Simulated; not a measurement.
**The 1T-PdS2 bilayer (AA) between two gates**

How do the bands of the 1T-PdS2 bilayer (AA) follow a displacement field between two gates?

Program: an electronic-structure code. Level of theory: plane-wave DFT, PBE-D3(BJ), built-in PAW. Results are calculated unless marked as measured.

## 1. The starting structure

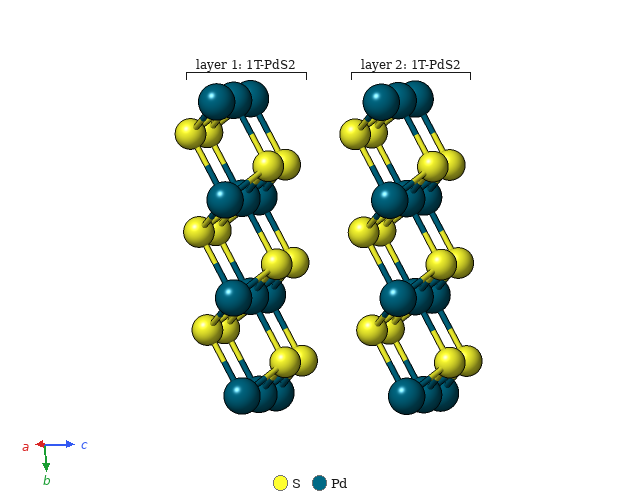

The starting structure, seen from the side, with the c axis across the page (sulfur yellow, palladium blue). 2×3×1 cells are drawn. Some periodic images of atoms are drawn too.

The cell holds 6 atoms: 4 S and 2 Pd. Its edges and angles: a = 3.550 Å, b = 3.550 Å, c = 45.757 Å, α = 90.0°, β = 90.0°, γ = 120.0°. Regions: layer 1: 1T-PdS2, 3 atoms (2 S and 1 Pd); layer 2: 1T-PdS2, 3 atoms (2 S and 1 Pd). Vacuum lies along c.

## 2. Relaxing the slab

The starting cell is a guess, so the in-plane lattice and the atoms are relaxed first, with the slab cut off from its images along the normal.

The input, input.yaml:

```yaml
crystal:
  lattice:
    - [3.55, 0.0, 0.0]
    - [-1.775, 3.0743901834, 0.0]
    - [0.0, 0.0, 45.7565264467]
  atoms:
    - { symbol: S, position: [0.6666666667, 0.3333333333, 0.4196122715] }
    - { symbol: Pd, position: [0.0, 0.0, 0.4434150314] }
    - { symbol: S, position: [0.3333333333, 0.6666666667, 0.4672177913] }
    - { symbol: S, position: [0.6666666667, 0.3333333333, 0.5327822087] }
    - { symbol: Pd, position: [0.0, 0.0, 0.5565849686] }
    - { symbol: S, position: [0.3333333333, 0.6666666667, 0.5803877285] }
  periodic: [true, true, false]
kpoints:
  mp_grid: { grid: [12, 12, 1] }
hamiltonian:
  xc: pbe
  dispersion: d3bj
scf:
  occupations: { method: fermi_dirac, width: 0.05 }
  convergence: { dr2_threshold: 1.0e-09 }
relax:
  f_tol: 0.004
  max_steps: 90
  cell: {}
output:
  write_potential: true
  write_density: true
  volumetric_format: npy
```

Started as:

```sh
> dft run input.yaml --threads 4 --pin off --max-ram 8192MiB --backend cpu --events-out ev --progress --plain --runs-dir out
```

Numbers of over 12 decimals in the logs are rounded to 6 here.

The program printed:

```text
Warning: relax.cell: scf.convergence.dr2_threshold = 1e-9 eV is looser than the 1.99170778742e-10 eV advised for a relaxation that steers and ends on the stress (1e-10 eV for each atom of the cell: 6, times the square of relax.cell.stress_2d_tol = 0.05 N/m over 17.4 Å (the atoms' height at the walk's start and 5 Å past either face), 2.881e-2 GPa, over a crystal's default 0.05). What an SCF threshold leaves in a stress goes as its square root, and in the free energy as the threshold itself, and one threshold admits the most on a small cell: [figures from the program's tests cut] Set scf.convergence.dr2_threshold to 1.99170778742e-10 eV or tighter. [rest of the remark cut]
Engine: dft, x86_64-unknown-linux-gnu
Pseudopotentials: kind: paw
Pseudopotential: S, paw, valence charge 6, recommended cutoff 420 eV (normal), S.paw
Pseudopotential: Pd, paw, valence charge 18, recommended cutoff 420 eV (normal), Pd.paw
Functional definition: PBE
  parameter kappa = 0.804
  parameter beta = 0.066725
  exchange = pbe_x(kappa = kappa, mu = beta*pi^2/3)
  correlation = pbe_c(beta = beta)
Crystal: 6 atoms, lattice volume = 499.391 Å³
Basis set: ecut = 420 eV, 9639 PW (Γ), exchange–correlation on 48×48×640 points (8 copies of the dense FFT grid, shifted against one another)
Bands: 36, of which v1, the nominal top of the filled ones, is band 30 counted from 1 (29 counted from 0)
Symmetry: 12 space group operations
Space group: P-3m1 (ITA 164), of the structure as read, at distance tolerance 7.9e-5 Å
k-points: 19 of 144
Non-local potential: S, projectors of the file, l = 0: 2, l = 1: 2, l = 2: 2
Non-local potential: Pd, projectors of the file, l = 0: 2, l = 1: 2, l = 2: 2, l = 3: 1
PAW form: soft (Blöchl's): semilocal exchange-correlation on the pseudo side does not see the compensation charge
PAW one-centre angular grid: S, 110 points (default); XC on 64 Gauss nodes
PAW one-centre angular grid: Pd, 590 points (default); XC on 64 Gauss nodes
Initial density: superposition of atomic densities (neutral atoms: chi_scale 0, normalization atom), corrected by the library's trained network
Initial wavefunctions: pseudopotential atomic-orbital guess
Functional: x = pbe(κ = 0.804, μ = 0.219515), c = pbe(β = 0.066725)
SCF iter   1: F=—  HF=-17556.396624 eV  |F-HF|=—  |Δ(HF+E_count)|=         —  Δρ=2.14e-3  dr2=1.55e-2  ethr=1.77e-3  ⟨swp⟩=21.1  Hψ=6188  notcnv=0
preconditioner: auto → Resta (q_TF=auto, 1.917 Å⁻¹)  ε∞=2.6  [insulator: Δε(μ)=0.654 eV  Ē_g=8.582 eV  σ=0.050 eV  W_gap=1.00  n_scr=26 (ndim 8)  ℏωp=11.0 eV  f_vac=0.760  D(μ)=0.01/eV (n_scr^D=0)  ε∞_Penn≈2.6  vacuum switching on, ρ_ref=5.3e-3 e/Å³]
SCF iter   2: F=—  HF=-17556.395441 eV  |F-HF|=—  |Δ(HF+E_count)|=   1.18e-3  Δρ=9.99e-4  dr2=3.65e-3  ethr=2.59e-5  ⟨swp⟩=3.7  Hψ=1876  notcnv=0  defer=4
SCF iter   3: F=—  HF=-17556.396497 eV  |F-HF|=—  |Δ(HF+E_count)|=   1.06e-3  Δρ=5.71e-4  dr2=9.18e-3  ethr=6.08e-6  ⟨swp⟩=3.5  Hψ=1615  notcnv=0  defer=4  recentre
SCF iter   4: F=—  HF=-17556.395602 eV  |F-HF|=—  |Δ(HF+E_count)|=   8.95e-4  Δρ=1.17e-4  dr2=8.65e-5  ethr=6.08e-6  ⟨swp⟩=2.4  Hψ=961  notcnv=0  defer=4
SCF iter   5: F=—  HF=-17556.395538 eV  |F-HF|=—  |Δ(HF+E_count)|=   6.39e-5  Δρ=1.14e-4  dr2=8.09e-5  ethr=1.44e-7  ⟨swp⟩=3.4  Hψ=1628  notcnv=0  defer=4
SCF iter   6: F=—  HF=-17556.395532 eV  |F-HF|=—  |Δ(HF+E_count)|=   5.84e-6  Δρ=3.15e-5  dr2=9.90e-6  ethr=1.35e-7  ⟨swp⟩=3.2  Hψ=1228  notcnv=0  defer=4
SCF iter   7: F=—  HF=-17556.395542 eV  |F-HF|=—  |Δ(HF+E_count)|=   9.24e-6  Δρ=1.58e-5  dr2=4.02e-6  ethr=1.65e-8  ⟨swp⟩=3.1  Hψ=1483  notcnv=0  defer=4
SCF iter   8: F=—  HF=-17556.395628 eV  |F-HF|=—  |Δ(HF+E_count)|=   8.59e-5  Δρ=8.92e-6  dr2=1.21e-6  ethr=6.70e-9  ⟨swp⟩=1.4  Hψ=842  notcnv=0  defer=4
SCF iter   9: F=—  HF=-17556.395628 eV  |F-HF|=—  |Δ(HF+E_count)|=   4.48e-8  Δρ=1.89e-6  dr2=2.02e-8  ethr=2.02e-9  ⟨swp⟩=2.9  Hψ=1290  notcnv=0  defer=4
SCF iter  10: F=—  HF=-17556.395628 eV  |F-HF|=—  |Δ(HF+E_count)|=  6.44e-10  Δρ=9.53e-7  dr2=5.70e-9  ethr=3.37e-11  ⟨swp⟩=3.6  Hψ=1745  notcnv=0  defer=4
SCF iter  11: F=—  HF=-17556.395628 eV  |F-HF|=—  |Δ(HF+E_count)|=  4.84e-10  Δρ=4.63e-7  dr2=2.66e-9  ethr=9.50e-12  ⟨swp⟩=2.7  Hψ=1174  notcnv=0  defer=4
SCF iter  12: F=-17556.395628 eV  HF=-17556.395628 eV  |F-HF|=4.37e-11  |Δ(HF+E_count)|=  3.13e-10  Δρ=1.58e-7  dr2=1.72e-10  ethr=1.67e-12  ⟨swp⟩=9.2  Hψ=5751  notcnv=0
SCF 1 converged in 12 iterations: F = -17556.395628 eV  dr2 = 1.72e-10
  greatest PAW one-centre occupation: 0.999 electrons in one spin orbital (limit 2), on the Pd atom at site 4 (counted from 0), in its partial waves of l = 0
relax step   1: F+E_penalty+E_count = -17556.39562750 eV  Δ(F+E_penalty+E_count) = +0.000e0 eV  max|allowed force component| = 1.744e0 eV/Å  Δτ_max = 0.0000 Å  P = +9.522 N/m  Ω = 499.391 Å³  fix = [c, alpha, beta]  reactions: c +0.000 N/m  (12 SCF iters, accepted)
Crystal: 6 atoms, lattice volume = 494.236 Å³
Basis set: ecut = 420 eV, 9555 PW (Γ), exchange–correlation on 48×48×640 points (8 copies of the dense FFT grid, shifted against one another)
Initial density: handed on by an earlier stage of this run
Initial wavefunctions: those handed on with the density
iter 1 solved again at ethr=3.10e-4 eV; its pass at ethr=3.10e-3 eV (dr2=1.86e-1 eV) is discarded
SCF iter   1: F=—  HF=-17556.942678 eV  |F-HF|=—  |Δ(HF+E_count)|=         —  Δρ=8.24e-3  dr2=1.76e-1  ethr=3.10e-4  ⟨swp⟩=2.5  Hψ=5253  notcnv=0
preconditioner: auto → LDOS  [insulator: Δε(μ)=0.347 eV  Ē_g=8.173 eV  σ=0.050 eV  W_gap=0.94  n_scr=26 (ndim 8)  ℏωp=11.1 eV  f_vac=0.756  D(μ)=0.15/eV (n_scr^D=2)  ε∞_Penn≈2.8  β→1.0]
SCF iter   2: F=—  HF=-17557.000710 eV  |F-HF|=—  |Δ(HF+E_count)|=   5.80e-2  Δρ=5.38e-3  dr2=8.85e-1  ethr=2.94e-4  ⟨swp⟩=4.9  Hψ=1629  notcnv=0  defer=2  recentre
preconditioner: auto → Resta (q_TF=auto, 1.920 Å⁻¹)  ε∞=2.8  [insulator: Δε(μ)=0.486 eV  Ē_g=8.200 eV  σ=0.050 eV  W_gap=0.98  n_scr=26 (ndim 8)  ℏωp=11.1 eV  f_vac=0.757  D(μ)=0.04/eV (n_scr^D=0)  ε∞_Penn≈2.8  vacuum switching on, ρ_ref=4.9e-3 e/Å³  β→0.5]
SCF iter   3: F=—  HF=-17556.928873 eV  |F-HF|=—  |Δ(HF+E_count)|=   7.18e-2  Δρ=3.40e-3  dr2=1.65e-1  ethr=2.94e-4  ⟨swp⟩=5.2  Hψ=1690  notcnv=0  defer=3
SCF iter   4: F=—  HF=-17556.917003 eV  |F-HF|=—  |Δ(HF+E_count)|=   1.19e-2  Δρ=1.00e-3  dr2=1.65e-3  ethr=2.75e-4  ⟨swp⟩=3.3  Hψ=1026  notcnv=0  defer=3
SCF iter   5: F=—  HF=-17556.918023 eV  |F-HF|=—  |Δ(HF+E_count)|=   1.02e-3  Δρ=3.86e-4  dr2=1.71e-3  ethr=2.74e-6  ⟨swp⟩=3.2  Hψ=1596  notcnv=0  defer=3
[...]
SCF iter   9: F=—  HF=-17556.965891 eV  |F-HF|=—  |Δ(HF+E_count)|=   4.88e-6  Δρ=1.93e-5  dr2=9.35e-6  ethr=5.66e-8  ⟨swp⟩=2.2  Hψ=964  notcnv=0
SCF iter  10: F=—  HF=-17556.965884 eV  |F-HF|=—  |Δ(HF+E_count)|=   7.43e-6  Δρ=2.45e-6  dr2=9.72e-8  ethr=1.56e-8  ⟨swp⟩=2.7  Hψ=1193  notcnv=0
SCF iter  11: F=—  HF=-17556.965973 eV  |F-HF|=—  |Δ(HF+E_count)|=   8.93e-5  Δρ=1.09e-6  dr2=5.86e-9  ethr=1.62e-10  ⟨swp⟩=3.5  Hψ=1653  notcnv=0
SCF iter  12: F=—  HF=-17556.965973 eV  |F-HF|=—  |Δ(HF+E_count)|=   4.38e-9  Δρ=5.44e-7  dr2=2.27e-9  ethr=1.67e-12  ⟨swp⟩=12.3  Hψ=6018  notcnv=0
SCF iter  13: F=-17556.965973 eV  HF=-17556.965973 eV  |F-HF|=1.75e-10  |Δ(HF+E_count)|=   1.35e-9  Δρ=1.13e-7  dr2=3.50e-10  ethr=1.67e-12  ⟨swp⟩=10.1  Hψ=4955  notcnv=0
SCF 3 converged in 13 iterations: F = -17556.965973 eV  dr2 = 3.50e-10
relax step   3: F+E_penalty+E_count = -17556.96597316 eV  Δ(F+E_penalty+E_count) = -4.815e-2 eV  max|allowed force component| = 1.264e-1 eV/Å  Δτ_max = 0.1946 Å  P = +0.673 N/m  Ω = 491.536 Å³  energy of the carried Pulay correction = +3.676e-4 eV  fix = [c, alpha, beta]  reactions: c +0.000 N/m  (13 SCF iters, accepted)
[...]
relax step   4: F+E_penalty+E_count = -17556.93120075 eV  Δ(F+E_penalty+E_count) = +3.477e-2 eV  max|allowed force component| = 3.068e-1 eV/Å  Δτ_max = 0.1950 Å  P = +0.549 N/m  Ω = 495.881 Å³  energy of the carried Pulay correction = +1.635e-4 eV  fix = [c, alpha, beta]  (10 SCF iters, rejected (line search))
[...]
relax step   5: F+E_penalty+E_count = -17556.97306817 eV  Δ(F+E_penalty+E_count) = -7.095e-3 eV  max|allowed force component| = 3.656e-2 eV/Å  Δτ_max = 0.0498 Å  P = +0.195 N/m  Ω = 495.313 Å³  energy of the carried Pulay correction = +1.901e-4 eV  fix = [c, alpha, beta]  reactions: c +0.000 N/m  (11 SCF iters, accepted)
[...]
relax step   6: F+E_penalty+E_count = -17556.97418345 eV  Δ(F+E_penalty+E_count) = -1.115e-3 eV  max|allowed force component| = 6.378e-3 eV/Å  Δτ_max = 0.0271 Å  P = -0.096 N/m  Ω = 497.098 Å³  energy of the carried Pulay correction = +1.067e-4 eV  fix = [c, alpha, beta]  reactions: c -0.000 N/m  (9 SCF iters, accepted)
[...]
relax step   7: F+E_penalty+E_count = -17556.97423523 eV  Δ(F+E_penalty+E_count) = -5.179e-5 eV  max|allowed force component| = 1.404e-3 eV/Å  Δτ_max = 0.0028 Å  P = -0.001 N/m  Ω = 496.827 Å³  energy of the carried Pulay correction = +1.193e-4 eV  fix = [c, alpha, beta]  reactions: c -0.000 N/m  (8 SCF iters, accepted)
Initial wavefunctions: pseudopotential atomic-orbital guess (no wavefunctions were taken with the density)
iter 1 solved again at ethr=3.51e-7 eV; its pass at ethr=3.10e-3 eV (dr2=2.11e-4 eV) is discarded
SCF iter   1: F=—  HF=-17556.974156 eV  |F-HF|=—  |Δ(HF+E_count)|=         —  Δρ=4.02e-6  dr2=1.80e-8  ethr=3.51e-7  ⟨swp⟩=5.5  Hψ=8781  notcnv=0
eigensolver tolerance schedule: the retry pair's looser diagonalisation over-reported the residual by 11674.51 of it (diagonalisation noise at an unbounded share of the residual, at the tolerance the schedule requests for it); recorded, not acted on — ethr = c·dr2/N_el stays at c = 1.0e-1
SCF iter   2: F=—  HF=-17556.974127 eV  |F-HF|=—  |Δ(HF+E_count)|=   2.92e-5  Δρ=1.47e-6  dr2=1.63e-8  ethr=3.01e-11  ⟨swp⟩=6.2  Hψ=3028  notcnv=0
SCF iter   3: F=—  HF=-17556.974127 eV  |F-HF|=—  |Δ(HF+E_count)|=   5.25e-9  Δρ=6.13e-7  dr2=2.67e-9  ethr=2.72e-11  ⟨swp⟩=3.2  Hψ=1472  notcnv=0
SCF iter   4: F=-17556.974127 eV  HF=-17556.974127 eV  |F-HF|=2.33e-10  |Δ(HF+E_count)|=   1.02e-9  Δρ=1.81e-7  dr2=5.99e-10  ethr=1.67e-12  ⟨swp⟩=15.8  Hψ=6534  notcnv=0
SCF 8 converged in 4 iterations: F = -17556.974127 eV  dr2 = 5.99e-10
relax step   8: F+E_penalty+E_count = -17556.97412663 eV  Δ(F+E_penalty+E_count) = +1.086e-4 eV  max|allowed force component| = 1.394e-3 eV/Å  Δτ_max = 0.0000 Å  P = -0.005 N/m  Ω = 496.827 Å³  fix = [c, alpha, beta]  reactions: c -0.000 N/m  stress off target by 4.84e-3 N/m on what of the cell is left free  SCF on the basis re-selected at this cell (its energy is not comparable with the rows above)  (4 SCF iters)
basis re-selected at this cell: Δ(F+E_penalty+E_count) = +1.086e-4 eV, ΔP = -0.004 N/m vs the last step (what re-selecting the basis moved, of the pressure what is left beyond the Pulay correction that the steps carried, after the strain that the cell walked since its last selection, with what the two solves' SCF thresholds leave and, on support functions, any second-order correction that the steps lacked; it is no m [...]
WARN: The output density's exchange-correlation potential varies sharply where the density is thin. Do not read a vacuum level from v_tot or v_xc, or from such a field of the output density. On a cell that repeats whose density bears no net charge and no dipole along the vacuum's axis use v_es (v_loc + v_h of the components); under efield.dipole_correction with no amplitude use v_es + v_field, which holds any externa [...]
SCF converged after 4 iterations
Free energy (F): -17556.974127 eV
Harris-Foulkes:  -17556.974127 eV  (|F-HF|=2.33e-10)
Internal energy: -17556.962088 eV  (E = F + TS)
E sigma→0 (E₀):  -17556.968107 eV
Entropy (-TS):   -0.012039 eV (-2.007 meV/atom)
Fermi energy:    -5.394471 eV
--- Per-component energies (eV) ---
  E_band       = -1535.907837
  E_kinetic    = 1447.643868
  E_local      = -264085.051760  (includes V_loc(G=0)·N_el)
  E_nonlocal   = 545.110798
  E_hartree    = 131000.658341
  E_xc         = -724.672248
  E_vxc        = -771.725245  (∫ρ·V_xc dr)
  E_paw        = -9897.997961  (= ΣΔE_a)
  E_vpaw       = -673.197310  (= ΣTr[D̂ρ^β])
  E_aug_tail   = 0.000417  (compensation charges beyond the density's cutoff)
  E_ewald      = 124159.409047
  E_disp       = -2.062590  (pairwise vdW)
  E_smearing   = -0.012039  (= −TS)
  E_closure    = -0.000000  (closes the sum)
  Σ components = -17556.974127   (vs F -17556.974127, Δ=0.00e0)
--- Forces (eV/Å), atoms counted from 1 ---
  atom   1  S      0.00000000     0.00000000    -0.00078158
  atom   2  Pd     0.00000000    -0.00000000     0.00139390
  atom   3  S      0.00000000     0.00000000     0.00029943
  atom   4  S      0.00000000    -0.00000000    -0.00029943
  atom   5  Pd     0.00000000     0.00000000    -0.00139390
  atom   6  S      0.00000000    -0.00000000     0.00078158
  max |Σ_I F_I| component: 2.43e-17 eV/Å
--- 2D stress c σ (N/m, compression-positive) ---
       -0.004836       0.000000       0.000000
        0.000000      -0.004836       0.000000
        0.000000       0.000000      -0.000000
  P = ½ c Tr σ = -0.0048 N/m
--- Band table (eV; the first three rows and the last of 19) ---
  k-point 0: bands = [... 26 lower, -6.7824, -6.3701, -6.3701, -5.4889, -4.2004, -4.2004, -3.6400, -3.6400, ... 2 higher]
  k-point 1: bands = [... 26 lower, -6.7901, -6.4927, -6.3660, -5.3898, -4.4258, -4.3042, -3.9820, -3.6974, ... 2 higher]
  k-point 2: bands = [... 26 lower, -6.8820, -6.5725, -6.4217, -5.8851, -4.7342, -4.4936, -4.3681, -3.8109, ... 2 higher]
  k-point 18: bands = [... 26 lower, -7.7922, -7.7922, -7.2382, -7.2382, -5.2456, -5.2456, -4.0447, -4.0447, ... 2 higher]
  the weakly bound empty levels are not read free of the cell's end (no_gap_told)
--- Relaxed structure (7 steps of the walk, 6 accepted, 1 SCFs on fresh bases) ---
  F+E_penalty+E_count = -17556.97412663 eV   max|allowed force component| = 1.394e-3 eV/Å   (the final SCF, on the basis selected at the relaxed cell)
  cell:  # Å, volume = 496.8275 Å³
    - [3.540878, 0, 0]
    - [-1.770439, 3.066490, 0]
    - [0, 0, 45.7565264467]
  atoms:
    - { symbol: S, position: [0.666667, 0.333333, 0.422702] }
    - { symbol: Pd, position: [-3.2171959008947013e-18, 0, 0.450160] }
    - { symbol: S, position: [0.333333, 0.666667, 0.476920] }
    - { symbol: S, position: [0.666667, 0.333333, 0.523080] }
    - { symbol: Pd, position: [3.2171959008947005e-18, 0, 0.549840] }
    - { symbol: S, position: [0.333333, 0.666667, 0.577298] }
```

Wall time 41 s (4 threads of Intel Xeon 6975P-C (Granite Rapids), shared host); peak memory 1.1 GiB; 2.6 min of CPU time.

Step by step:

```
step  energy less that of the first step (eV)  largest force component (eV/Å)  volume (Å³)
   1                                   0.0000                          1.7440       499.39
   2                                  -0.5222                          0.1875       494.24
   3                                  -0.5703                          0.1264       491.54
   4                                  -0.5356                          0.3068       495.88
   5                                  -0.5774                          0.0366       495.31
   6                                  -0.5786                          0.0064       497.10
   7                                  -0.5786                          0.0014       496.83
  8*                                  -0.5785                          0.0014       496.83
```

Relaxation steps marked * repeat the geometry before them on a plane-wave basis chosen anew for their cell, so energy and pressure can jump there. Relaxation step 4 was tried and not accepted.

Forces are held to the 12 operations that the run works with; a distortion that breaks them can't arise in this run.

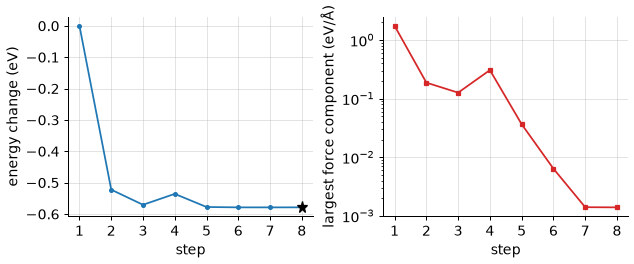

Energy and largest force along the relaxation. Stars mark steps on a basis chosen anew.

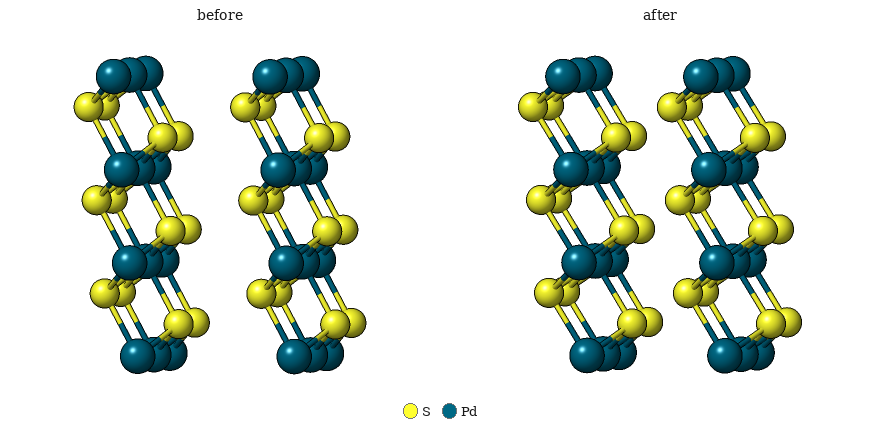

Before and after, at one scale.

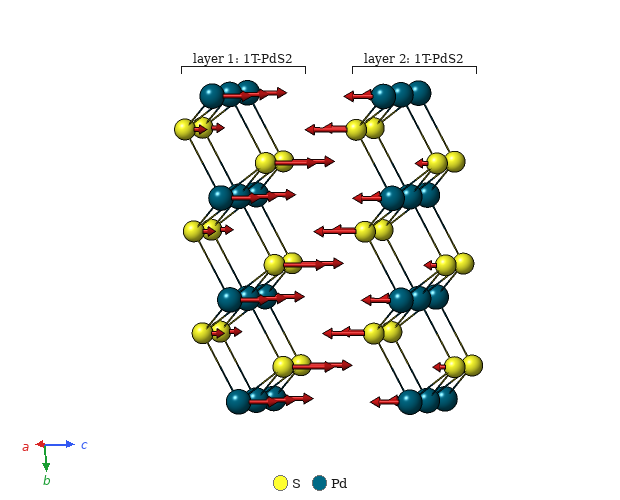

Displacements in the relaxation, exaggerated, measured against the changing cell; the longest in the cell stands for 0.44 Å. 2×3×1 cells are drawn. Some periodic images of atoms are drawn too.

```
cell as run  before  after  change
      a (Å)   3.550  3.541  -0.3 %
      b (Å)   3.550  3.541  -0.3 %
```

The atoms that moved most (Å, along periodic axes as changes of fractional coordinates times the final cell, across vacuum about the mean position):

```
atom     dx     dy      dz  length
  S3  0.000  0.000   0.444   0.444
  S4  0.000  0.000  -0.444   0.444
 Pd5  0.000  0.000  -0.309   0.309
 Pd2  0.000  0.000   0.309   0.309
  S1  0.000  0.000   0.141   0.141
  S6  0.000  0.000  -0.141   0.141
```

Final coordinates:

```cif
data_structure
_symmetry_space_group_name_H-M 'P 1'
_symmetry_Int_Tables_number 1
_cell_length_a 3.5409
_cell_length_b 3.5409
_cell_length_c 45.7565
_cell_angle_alpha 90.000
_cell_angle_beta 90.000
_cell_angle_gamma 120.000
_cell_volume 496.83
loop_
_atom_site_label
_atom_site_type_symbol
_atom_site_fract_x
_atom_site_fract_y
_atom_site_fract_z
_atom_site_occupancy
S1 S 0.66667 0.33333 0.42270 1
Pd2 Pd 0.00000 0.00000 0.45016 1
S3 S 0.33333 0.66667 0.47692 1
S4 S 0.66667 0.33333 0.52308 1
Pd5 Pd 0.00000 0.00000 0.54984 1
S6 S 0.33333 0.66667 0.57730 1
```

This step gave:

| Quantity | Value |
| --- | --- |
| energy at zero smearing | -17556.9681 eV |

The lattice constant a goes from 3.550 to 3.541 Å.

(Part 1 of 3 ends here.)

[Logs are printed without paths, hosts, clocks, repeated set-up lines and the standing remarks that a program may print on its own settings, such as how far it seeks lower states.]

[Hosts, paths, dates, database ids (printed as entryN), source tags and the programs' standing remarks are cut or masked in the printed files.]

[Maps of the electrostatic potential energy from the program leave out the sawtooth potential of an applied field or a dipole correction, so their vacuum need not be flat; planar profiles and work functions include it.]
